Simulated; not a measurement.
# Si on the Co(0001) surface

Si atoms on one face of a Co(0001) slab of four planes, one for every four atoms of the outermost plane. The atoms were relaxed with PBE. Deeper planes are drawn paler.

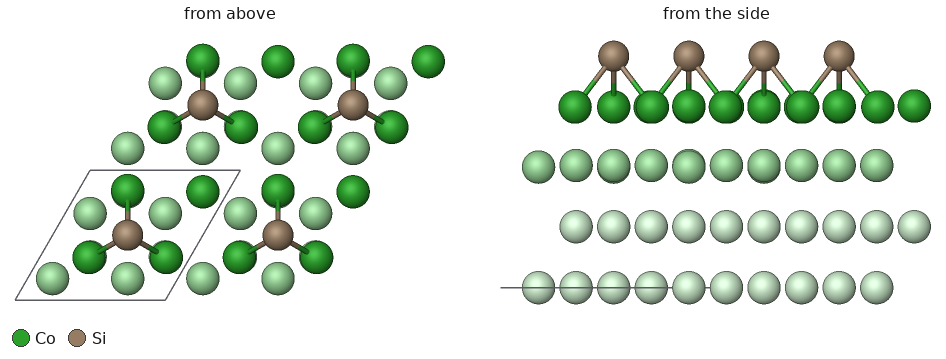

Each Si sits in a hollow between three atoms, 1.69 Å above the outermost plane of Co, with Si–Co distances of 2.26 Å. No atom of the second plane lies below it, which makes it the fcc hollow. Whether another site would be lower in energy isn't told by this run.

The run (relaxation of atoms and DOS, PBE, spin-polarised, Co16Si, 17 atoms, k-mesh 6×6×1, cutoff 420 eV) took 6.9 min on 4 threads of Arm Neoverse V1, shared host.
